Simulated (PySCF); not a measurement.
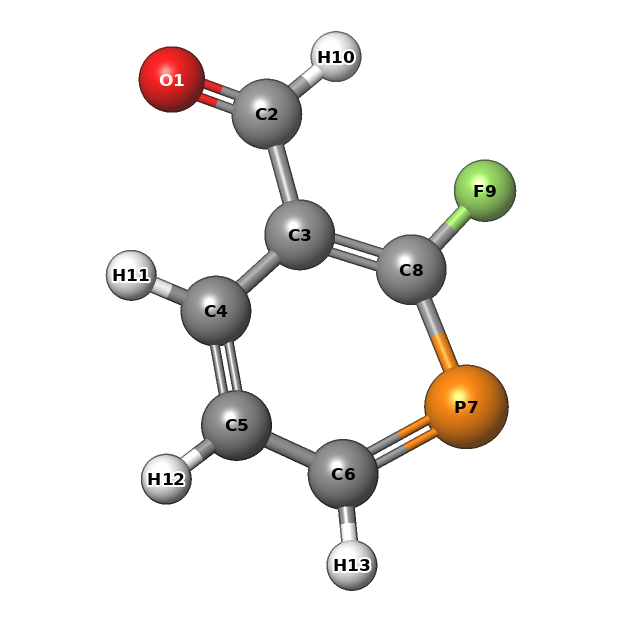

Computed geometry: PBE0-D3(BJ)/def2-SVP optimisation. No frequency run is at hand to confirm it as a minimum. Method: B3LYP/pcJ-1 indirect spin-spin coupling, non-relativistic, gas phase (PySCF 2.14.0). Isotopes: 13C, 19F, 1H, 17O, 31P.

Give the spin–spin coupling constants of these pairs, with the number of bonds between them: C8/F9, C3/F9, C5/P7, P7/F9, C4/P7, C4/F9, C6/F9, P7/H12.

| pair | bonds apart | J (Hz) |
| --- | --- | --- |
| C8, F9 | 1 | −361.8 |
| C3, F9 | 2 | 1.5 |
| C5, P7 | 2 | −16.5 |
| P7, F9 | 2 | 101.5 |
| C4, P7 | 3 | 16.6 |
| C4, F9 | 3 | −2.0 |
| C6, F9 | 3 | 10.7 |
| P7, H12 | 3 | 8.5 |

Density functionals are unreliable for couplings to fluorine, so those rows may be far off.

The B3LYP/pcJ-1 indirect spin-spin coupling run behind this (13 atoms in its input) took 30 s of wall time on one thread of AMD EPYC 9R45, with a peak memory of 1.2 GiB. The host was shared, so the time is rough.
